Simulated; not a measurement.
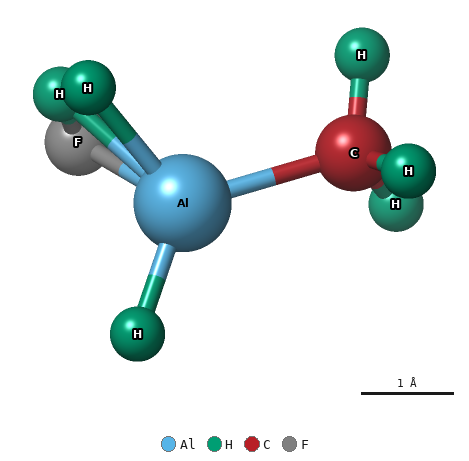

*The starting structure (ball-and-stick view, seen at a tilt). Sticks mark near contacts.*

**Molecular dynamics, with input and output: CH₆AlF (part 1 of 3)**

System: CH₆AlF.
Method: RHF/def2-SVP.

It belongs to a series of runs on one base structure; here: dynamics from the highest image of the converged band.

### The input
```yaml
crystal:
  periodic: [false, false, false]
  atoms:
    - { symbol: Al, position_ang: [0.017503, 0.222131, -0.025404] }
    - { symbol: H, position_ang: [0.130937, 0.034434, 1.702895] }
    - { symbol: C, position_ang: [1.715491, -0.016693, -0.967934] }
    - { symbol: H, position_ang: [1.859963, -1.061863, -1.260894] }
    - { symbol: H, position_ang: [1.744498, 0.576695, -1.887197] }
    - { symbol: H, position_ang: [2.575903, 0.276116, -0.359705] }
    - { symbol: H, position_ang: [-1.401943, -0.192501, -0.559006] }
    - { symbol: F, position_ang: [-0.090164, 1.923026, 0.818688] }
    - { symbol: H, position_ang: [0.020512, 1.136756, 1.564757] }
basis:
  gaussian: { orbitals: def2-SVP }
hamiltonian:
  xc: hf
md:
  timestep: 0.5
  n_steps: 200
  ensemble: nve
  temperature: 100.0
  initial_velocities: maxwell_boltzmann
  seed: 7640
```

Command:
```bash
dft run input.yaml --threads 1 --pin off --max-ram 2048MiB --backend cpu --events-out ev --progress --plain --runs-dir out
```

### Log
```
Engine: dft, aarch64-unknown-linux-gnu
Functional definition: HF
  exchange = exact_x
  correlation = 0
803 factors; integrals over basis functions are off by at most 3.7e-4 eV
mean field evaluation 1: about -10406.2860 eV, gradient 3.0e1 eV
mean field evaluation 2: about -10406.3199 eV, gradient 3.0e1 eV
mean field evaluation 4: about -10408.5501 eV, gradient 2.7e0 eV
mean field evaluation 8: about -10408.5775 eV, gradient 1.1e-4 eV
mean field -10408.57747189 eV, -382.5081669047 hartree, gradient 1.6e-5 eV, S^2 0.000000; 0 other end points of the search recorded, 0 dependent functions left out
the calculation of the forces begins
reference -10408.57747189 eV, -382.5081669047 hartree; 17, 17 occupied and 59, 59 virtual orbitals, 803 factors
md step     0: t =     0.00 fs  T =   100.0 K  F+E_penalty+E_count = -10408.57747189 eV  E_kin = 0.090482 eV  conserved = -10408.48698989 eV  (30 SCF iters)
these checks for a lower state are left out or cut short: starts, cluster_reference, orbital_swaps, neighbouring_geometries, increment
803 factors; integrals over basis functions are off by at most 3.7e-4 eV
mean field evaluation 16: about -10408.5747 eV, gradient 2.2e-3 eV
mean field -10408.57470468 eV, -382.5080652115 hartree, gradient 2.4e-5 eV, S^2 0.000000; 0 other end points of the search recorded, 0 dependent functions left out
the calculation of the forces begins
reference -10408.57470468 eV, -382.5080652115 hartree; 17, 17 occupied and 59, 59 virtual orbitals, 803 factors
md step     1: t =     0.50 fs  T =    97.0 K  F+E_penalty+E_count = -10408.57470468 eV  E_kin = 0.087757 eV  conserved = -10408.48694761 eV  (33 SCF iters)
[... from here on the SCF iterations and repeated set-up lines of each step are left out, up to the last step ...]
md step     2: t =     1.00 fs  T =    89.1 K  F+E_penalty+E_count = -10408.56743439 eV  E_kin = 0.080631 eV  conserved = -10408.48680346 eV  (32 SCF iters)
md step     3: t =     1.50 fs  T =    78.9 K  F+E_penalty+E_count = -10408.55796652 eV  E_kin = 0.071363 eV  conserved = -10408.48660323 eV  (24 SCF iters)
md step     4: t =     2.00 fs  T =    69.6 K  F+E_penalty+E_count = -10408.54944488 eV  E_kin = 0.063020 eV  conserved = -10408.48642461 eV  (25 SCF iters)
md step     5: t =     2.50 fs  T =    64.4 K  F+E_penalty+E_count = -10408.54465356 eV  E_kin = 0.058312 eV  conserved = -10408.48634205 eV  (25 SCF iters)
md step     6: t =     3.00 fs  T =    64.7 K  F+E_penalty+E_count = -10408.54488558 eV  E_kin = 0.058500 eV  conserved = -10408.48638604 eV  (33 SCF iters)
md step     7: t =     3.50 fs  T =    69.6 K  F+E_penalty+E_count = -10408.54948213 eV  E_kin = 0.062956 eV  conserved = -10408.48652575 eV  (32 SCF iters)
md step     8: t =     4.00 fs  T =    76.9 K  F+E_penalty+E_count = -10408.55629619 eV  E_kin = 0.069607 eV  conserved = -10408.48668899 eV  (33 SCF iters)
md step     9: t =     4.50 fs  T =    84.0 K  F+E_penalty+E_count = -10408.56279023 eV  E_kin = 0.075987 eV  conserved = -10408.48680314 eV  (33 SCF iters)
md step    10: t =     5.00 fs  T =    88.8 K  F+E_penalty+E_count = -10408.56715901 eV  E_kin = 0.080330 eV  conserved = -10408.48682881 eV  (32 SCF iters)
md step    11: t =     5.50 fs  T =    90.8 K  F+E_penalty+E_count = -10408.56896721 eV  E_kin = 0.082199 eV  conserved = -10408.48676836 eV  (32 SCF iters)
md step    12: t =     6.00 fs  T =    91.2 K  F+E_penalty+E_count = -10408.56914769 eV  E_kin = 0.082493 eV  conserved = -10408.48665452 eV  (31 SCF iters)
md step    13: t =     6.50 fs  T =    91.7 K  F+E_penalty+E_count = -10408.56951775 eV  E_kin = 0.082987 eV  conserved = -10408.48653107 eV  (31 SCF iters)
md step    14: t =     7.00 fs  T =    94.7 K  F+E_penalty+E_count = -10408.57210045 eV  E_kin = 0.085664 eV  conserved = -10408.48643666 eV  (31 SCF iters)
md step    15: t =     7.50 fs  T =   101.8 K  F+E_penalty+E_count = -10408.57850574 eV  E_kin = 0.092110 eV  conserved = -10408.48639554 eV  (31 SCF iters)
md step    16: t =     8.00 fs  T =   114.0 K  F+E_penalty+E_count = -10408.58952643 eV  E_kin = 0.103112 eV  conserved = -10408.48641454 eV  (30 SCF iters)
md step    17: t =     8.50 fs  T =   131.0 K  F+E_penalty+E_count = -10408.60500039 eV  E_kin = 0.118514 eV  conserved = -10408.48648615 eV  (31 SCF iters)
md step    18: t =     9.00 fs  T =   151.8 K  F+E_penalty+E_count = -10408.62390507 eV  E_kin = 0.137311 eV  conserved = -10408.48659403 eV  (31 SCF iters)
md step    19: t =     9.50 fs  T =   174.5 K  F+E_penalty+E_count = -10408.64460408 eV  E_kin = 0.157886 eV  conserved = -10408.48671822 eV  (31 SCF iters)
md step    20: t =    10.00 fs  T =   197.1 K  F+E_penalty+E_count = -10408.66517103 eV  E_kin = 0.178335 eV  conserved = -10408.48683621 eV  (31 SCF iters)
md step    21: t =    10.50 fs  T =   217.6 K  F+E_penalty+E_count = -10408.68376926 eV  E_kin = 0.196848 eV  conserved = -10408.48692101 eV  (31 SCF iters)
md step    22: t =    11.00 fs  T =   234.5 K  F+E_penalty+E_count = -10408.69909884 eV  E_kin = 0.212155 eV  conserved = -10408.48694379 eV  (31 SCF iters)
md step    23: t =    11.50 fs  T =   247.5 K  F+E_penalty+E_count = -10408.71084833 eV  E_kin = 0.223960 eV  conserved = -10408.48688830 eV  (31 SCF iters)
md step    24: t =    12.00 fs  T =   257.7 K  F+E_penalty+E_count = -10408.71993134 eV  E_kin = 0.233162 eV  conserved = -10408.48676907 eV  (31 SCF iters)
md step    25: t =    12.50 fs  T =   267.0 K  F+E_penalty+E_count = -10408.72824392 eV  E_kin = 0.241609 eV  conserved = -10408.48663530 eV  (31 SCF iters)
md step    26: t =    13.00 fs  T =   277.8 K  F+E_penalty+E_count = -10408.73790550 eV  E_kin = 0.251357 eV  conserved = -10408.48654823 eV  (30 SCF iters)
md step    27: t =    13.50 fs  T =   291.5 K  F+E_penalty+E_count = -10408.75032621 eV  E_kin = 0.263780 eV  conserved = -10408.48654576 eV  (30 SCF iters)
md step    28: t =    14.00 fs  T =   308.3 K  F+E_penalty+E_count = -10408.76561585 eV  E_kin = 0.278992 eV  conserved = -10408.48662370 eV  (30 SCF iters)
md step    29: t =    14.50 fs  T =   327.0 K  F+E_penalty+E_count = -10408.78261797 eV  E_kin = 0.295872 eV  conserved = -10408.48674588 eV  (29 SCF iters)
md step    30: t =    15.00 fs  T =   345.5 K  F+E_penalty+E_count = -10408.79943895 eV  E_kin = 0.312571 eV  conserved = -10408.48686833 eV  (29 SCF iters)
md step    31: t =    15.50 fs  T =   361.6 K  F+E_penalty+E_count = -10408.81412553 eV  E_kin = 0.327170 eV  conserved = -10408.48695551 eV  (29 SCF iters)
md step    32: t =    16.00 fs  T =   373.8 K  F+E_penalty+E_count = -10408.82524574 eV  E_kin = 0.338265 eV  conserved = -10408.48698040 eV  (29 SCF iters)
md step    33: t =    16.50 fs  T =   381.8 K  F+E_penalty+E_count = -10408.83234099 eV  E_kin = 0.345419 eV  conserved = -10408.48692164 eV  (29 SCF iters)
md step    34: t =    17.00 fs  T =   386.3 K  F+E_penalty+E_count = -10408.83626303 eV  E_kin = 0.349489 eV  conserved = -10408.48677365 eV  (29 SCF iters)
md step    35: t =    17.50 fs  T =   389.8 K  F+E_penalty+E_count = -10408.83923094 eV  E_kin = 0.352661 eV  conserved = -10408.48656993 eV  (29 SCF iters)
md step    36: t =    18.00 fs  T =   395.5 K  F+E_penalty+E_count = -10408.84427944 eV  E_kin = 0.357885 eV  conserved = -10408.48639462 eV  (29 SCF iters)
md step    37: t =    18.50 fs  T =   406.3 K  F+E_penalty+E_count = -10408.85397778 eV  E_kin = 0.367629 eV  conserved = -10408.48634903 eV  (29 SCF iters)
md step    38: t =    19.00 fs  T =   422.7 K  F+E_penalty+E_count = -10408.86894260 eV  E_kin = 0.382461 eV  conserved = -10408.48648158 eV  (29 SCF iters)
md step    39: t =    19.50 fs  T =   442.5 K  F+E_penalty+E_count = -10408.88716315 eV  E_kin = 0.400422 eV  conserved = -10408.48674126 eV  (29 SCF iters)
md step    40: t =    20.00 fs  T =   461.7 K  F+E_penalty+E_count = -10408.90479193 eV  E_kin = 0.417787 eV  conserved = -10408.48700476 eV  (31 SCF iters)
md step    41: t =    20.50 fs  T =   476.2 K  F+E_penalty+E_count = -10408.91799816 eV  E_kin = 0.430845 eV  conserved = -10408.48715294 eV  (29 SCF iters)
md step    42: t =    21.00 fs  T =   483.7 K  F+E_penalty+E_count = -10408.92476426 eV  E_kin = 0.437634 eV  conserved = -10408.48713047 eV  (29 SCF iters)
md step    43: t =    21.50 fs  T =   484.9 K  F+E_penalty+E_count = -10408.92571279 eV  E_kin = 0.438753 eV  conserved = -10408.48695972 eV  (29 SCF iters)
md step    44: t =    22.00 fs  T =   483.0 K  F+E_penalty+E_count = -10408.92372907 eV  E_kin = 0.437008 eV  conserved = -10408.48672125 eV  (29 SCF iters)
md step    45: t =    22.50 fs  T =   482.0 K  F+E_penalty+E_count = -10408.92266371 eV  E_kin = 0.436141 eV  conserved = -10408.48652252 eV  (29 SCF iters)
md step    46: t =    23.00 fs  T =   485.4 K  F+E_penalty+E_count = -10408.92563284 eV  E_kin = 0.439176 eV  conserved = -10408.48645701 eV  (29 SCF iters)
md step    47: t =    23.50 fs  T =   494.0 K  F+E_penalty+E_count = -10408.93357720 eV  E_kin = 0.447018 eV  conserved = -10408.48655903 eV  (29 SCF iters)
md step    48: t =    24.00 fs  T =   506.2 K  F+E_penalty+E_count = -10408.94476998 eV  E_kin = 0.457993 eV  conserved = -10408.48677706 eV  (29 SCF iters)
md step    49: t =    24.50 fs  T =   518.0 K  F+E_penalty+E_count = -10408.95564756 eV  E_kin = 0.468654 eV  conserved = -10408.48699313 eV  (30 SCF iters)
md step    50: t =    25.00 fs  T =   525.6 K  F+E_penalty+E_count = -10408.96263352 eV  E_kin = 0.475542 eV  conserved = -10408.48709196 eV  (31 SCF iters)
md step    51: t =    25.50 fs  T =   527.0 K  F+E_penalty+E_count = -10408.96390996 eV  E_kin = 0.476872 eV  conserved = -10408.48703766 eV  (30 SCF iters)
md step    52: t =    26.00 fs  T =   522.9 K  F+E_penalty+E_count = -10408.95999592 eV  E_kin = 0.473099 eV  conserved = -10408.48689736 eV  (29 SCF iters)
md step    53: t =    26.50 fs  T =   515.1 K  F+E_penalty+E_count = -10408.95280722 eV  E_kin = 0.466028 eV  conserved = -10408.48677898 eV  (29 SCF iters)
md step    54: t =    27.00 fs  T =   505.5 K  F+E_penalty+E_count = -10408.94409895 eV  E_kin = 0.457362 eV  conserved = -10408.48673660 eV  (29 SCF iters)
md step    55: t =    27.50 fs  T =   495.0 K  F+E_penalty+E_count = -10408.93465207 eV  E_kin = 0.447915 eV  conserved = -10408.48673662 eV  (29 SCF iters)
md step    56: t =    28.00 fs  T =   484.1 K  F+E_penalty+E_count = -10408.92470587 eV  E_kin = 0.437994 eV  conserved = -10408.48671189 eV  (29 SCF iters)
md step    57: t =    28.50 fs  T =   473.3 K  F+E_penalty+E_count = -10408.91488690 eV  E_kin = 0.428252 eV  conserved = -10408.48663509 eV  (29 SCF iters)
md step    58: t =    29.00 fs  T =   464.2 K  F+E_penalty+E_count = -10408.90657550 eV  E_kin = 0.420034 eV  conserved = -10408.48654120 eV  (29 SCF iters)
md step    59: t =    29.50 fs  T =   458.5 K  F+E_penalty+E_count = -10408.90136305 eV  E_kin = 0.414868 eV  conserved = -10408.48649492 eV  (29 SCF iters)
md step    60: t =    30.00 fs  T =   457.0 K  F+E_penalty+E_count = -10408.90005418 eV  E_kin = 0.413509 eV  conserved = -10408.48654502 eV  (30 SCF iters)
md step    61: t =    30.50 fs  T =   458.9 K  F+E_penalty+E_count = -10408.90191159 eV  E_kin = 0.415219 eV  conserved = -10408.48669289 eV  (30 SCF iters)
md step    62: t =    31.00 fs  T =   461.7 K  F+E_penalty+E_count = -10408.90463285 eV  E_kin = 0.417745 eV  conserved = -10408.48688781 eV  (32 SCF iters)
md step    63: t =    31.50 fs  T =   462.1 K  F+E_penalty+E_count = -10408.90516849 eV  E_kin = 0.418130 eV  conserved = -10408.48703869 eV  (31 SCF iters)
md step    64: t =    32.00 fs  T =   457.7 K  F+E_penalty+E_count = -10408.90114619 eV  E_kin = 0.414093 eV  conserved = -10408.48705285 eV  (30 SCF iters)
md step    65: t =    32.50 fs  T =   448.1 K  F+E_penalty+E_count = -10408.89229937 eV  E_kin = 0.405410 eV  conserved = -10408.48688909 eV  (30 SCF iters)
md step    66: t =    33.00 fs  T =   436.0 K  F+E_penalty+E_count = -10408.88106827 eV  E_kin = 0.394465 eV  conserved = -10408.48660368 eV  (31 SCF iters)
md step    67: t =    33.50 fs  T =   425.9 K  F+E_penalty+E_count = -10408.87169608 eV  E_kin = 0.385344 eV  conserved = -10408.48635168 eV  (31 SCF iters)
md step    68: t =    34.00 fs  T =   421.8 K  F+E_penalty+E_count = -10408.86792423 eV  E_kin = 0.381634 eV  conserved = -10408.48629065 eV  (29 SCF iters)
md step    69: t =    34.50 fs  T =   424.6 K  F+E_penalty+E_count = -10408.87062135 eV  E_kin = 0.384155 eV  conserved = -10408.48646640 eV  (31 SCF iters)
md step    70: t =    35.00 fs  T =   431.4 K  F+E_penalty+E_count = -10408.87707494 eV  E_kin = 0.390296 eV  conserved = -10408.48677906 eV  (30 SCF iters)
md step    71: t =    35.50 fs  T =   437.1 K  F+E_penalty+E_count = -10408.88254376 eV  E_kin = 0.395498 eV  conserved = -10408.48704532 eV  (29 SCF iters)
md step    72: t =    36.00 fs  T =   437.5 K  F+E_penalty+E_count = -10408.88296918 eV  E_kin = 0.395832 eV  conserved = -10408.48713679 eV  (29 SCF iters)
md step    73: t =    36.50 fs  T =   430.9 K  F+E_penalty+E_count = -10408.87694454 eV  E_kin = 0.389904 eV  conserved = -10408.48704005 eV  (29 SCF iters)
md step    74: t =    37.00 fs  T =   419.0 K  F+E_penalty+E_count = -10408.86597096 eV  E_kin = 0.379138 eV  conserved = -10408.48683291 eV  (30 SCF iters)
md step    75: t =    37.50 fs  T =   405.2 K  F+E_penalty+E_count = -10408.85328837 eV  E_kin = 0.366665 eV  conserved = -10408.48662303 eV  (31 SCF iters)
md step    76: t =    38.00 fs  T =   393.1 K  F+E_penalty+E_count = -10408.84219714 eV  E_kin = 0.355701 eV  conserved = -10408.48649642 eV  (30 SCF iters)
md step    77: t =    38.50 fs  T =   384.8 K  F+E_penalty+E_count = -10408.83469360 eV  E_kin = 0.348204 eV  conserved = -10408.48648938 eV  (30 SCF iters)
md step    78: t =    39.00 fs  T =   380.5 K  F+E_penalty+E_count = -10408.83088818 eV  E_kin = 0.344307 eV  conserved = -10408.48658135 eV  (31 SCF iters)
md step    79: t =    39.50 fs  T =   378.7 K  F+E_penalty+E_count = -10408.82933301 eV  E_kin = 0.342627 eV  conserved = -10408.48670610 eV  (30 SCF iters)
md step    80: t =    40.00 fs  T =   377.2 K  F+E_penalty+E_count = -10408.82806177 eV  E_kin = 0.341276 eV  conserved = -10408.48678621 eV  (29 SCF iters)
md step    81: t =    40.50 fs  T =   374.7 K  F+E_penalty+E_count = -10408.82578295 eV  E_kin = 0.338999 eV  conserved = -10408.48678406 eV  (31 SCF iters)
md step    82: t =    41.00 fs  T =   371.0 K  F+E_penalty+E_count = -10408.82244631 eV  E_kin = 0.335711 eV  conserved = -10408.48673506 eV  (31 SCF iters)
md step    83: t =    41.50 fs  T =   366.9 K  F+E_penalty+E_count = -10408.81871721 eV  E_kin = 0.331999 eV  conserved = -10408.48671805 eV  (30 SCF iters)
md step    84: t =    42.00 fs  T =   362.6 K  F+E_penalty+E_count = -10408.81483023 eV  E_kin = 0.328059 eV  conserved = -10408.48677156 eV  (31 SCF iters)
md step    85: t =    42.50 fs  T =   357.2 K  F+E_penalty+E_count = -10408.81003700 eV  E_kin = 0.323193 eV  conserved = -10408.48684378 eV  (31 SCF iters)
md step    86: t =    43.00 fs  T =   349.8 K  F+E_penalty+E_count = -10408.80335187 eV  E_kin = 0.316509 eV  conserved = -10408.48684248 eV  (30 SCF iters)
md step    87: t =    43.50 fs  T =   340.6 K  F+E_penalty+E_count = -10408.79488550 eV  E_kin = 0.308155 eV  conserved = -10408.48673059 eV  (31 SCF iters)
md step    88: t =    44.00 fs  T =   331.4 K  F+E_penalty+E_count = -10408.78639623 eV  E_kin = 0.299834 eV  conserved = -10408.48656215 eV  (31 SCF iters)
md step    89: t =    44.50 fs  T =   325.0 K  F+E_penalty+E_count = -10408.78050028 eV  E_kin = 0.294065 eV  conserved = -10408.48643572 eV  (30 SCF iters)
md step    90: t =    45.00 fs  T =   323.6 K  F+E_penalty+E_count = -10408.77918339 eV  E_kin = 0.292758 eV  conserved = -10408.48642497 eV  (30 SCF iters)
md step    91: t =    45.50 fs  T =   327.2 K  F+E_penalty+E_count = -10408.78264384 eV  E_kin = 0.296101 eV  conserved = -10408.48654299 eV  (30 SCF iters)
md step    92: t =    46.00 fs  T =   334.1 K  F+E_penalty+E_count = -10408.78905083 eV  E_kin = 0.302305 eV  conserved = -10408.48674602 eV  (31 SCF iters)
md step    93: t =    46.50 fs  T =   340.7 K  F+E_penalty+E_count = -10408.79521443 eV  E_kin = 0.308261 eV  conserved = -10408.48695377 eV  (31 SCF iters)
md step    94: t =    47.00 fs  T =   343.5 K  F+E_penalty+E_count = -10408.79786422 eV  E_kin = 0.310790 eV  conserved = -10408.48707374 eV  (31 SCF iters)
md step    95: t =    47.50 fs  T =   340.5 K  F+E_penalty+E_count = -10408.79512093 eV  E_kin = 0.308085 eV  conserved = -10408.48703555 eV  (30 SCF iters)
md step    96: t =    48.00 fs  T =   332.4 K  F+E_penalty+E_count = -10408.78758159 eV  E_kin = 0.300744 eV  conserved = -10408.48683741 eV  (30 SCF iters)
md step    97: t =    48.50 fs  T =   322.4 K  F+E_penalty+E_count = -10408.77830384 eV  E_kin = 0.291730 eV  conserved = -10408.48657390 eV  (30 SCF iters)
md step    98: t =    49.00 fs  T =   314.9 K  F+E_penalty+E_count = -10408.77132487 eV  E_kin = 0.284929 eV  conserved = -10408.48639580 eV  (31 SCF iters)
md step    99: t =    49.50 fs  T =   312.7 K  F+E_penalty+E_count = -10408.76937407 eV  E_kin = 0.282969 eV  conserved = -10408.48640517 eV  (31 SCF iters)
md step   100: t =    50.00 fs  T =   315.8 K  F+E_penalty+E_count = -10408.77233916 eV  E_kin = 0.285762 eV  conserved = -10408.48657697 eV  (31 SCF iters)
md step   101: t =    50.50 fs  T =   321.4 K  F+E_penalty+E_count = -10408.77762087 eV  E_kin = 0.290830 eV  conserved = -10408.48679038 eV  (29 SCF iters)
md step   102: t =    51.00 fs  T =   326.0 K  F+E_penalty+E_count = -10408.78193487 eV  E_kin = 0.295004 eV  conserved = -10408.48693046 eV  (29 SCF iters)
md step   103: t =    51.50 fs  T =   327.3 K  F+E_penalty+E_count = -10408.78308106 eV  E_kin = 0.296125 eV  conserved = -10408.48695563 eV  (29 SCF iters)
md step   104: t =    52.00 fs  T =   324.6 K  F+E_penalty+E_count = -10408.78063780 eV  E_kin = 0.293746 eV  conserved = -10408.48689139 eV  (30 SCF iters)
md step   105: t =    52.50 fs  T =   319.2 K  F+E_penalty+E_count = -10408.77560666 eV  E_kin = 0.288817 eV  conserved = -10408.48678962 eV  (32 SCF iters)
md step   106: t =    53.00 fs  T =   312.7 K  F+E_penalty+E_count = -10408.76959666 eV  E_kin = 0.282899 eV  conserved = -10408.48669808 eV  (25 SCF iters)
md step   107: t =    53.50 fs  T =   306.6 K  F+E_penalty+E_count = -10408.76404745 eV  E_kin = 0.277400 eV  conserved = -10408.48664775 eV  (25 SCF iters)
md step   108: t =    54.00 fs  T =   301.8 K  F+E_penalty+E_count = -10408.75973423 eV  E_kin = 0.273089 eV  conserved = -10408.48664522 eV  (25 SCF iters)
```

Timing: the run behind this (9 atoms in its input) took 4.6 min of wall time on one thread of Arm Neoverse N1, with a peak memory of 0.14 GiB. The host was shared, and the program was a development build.
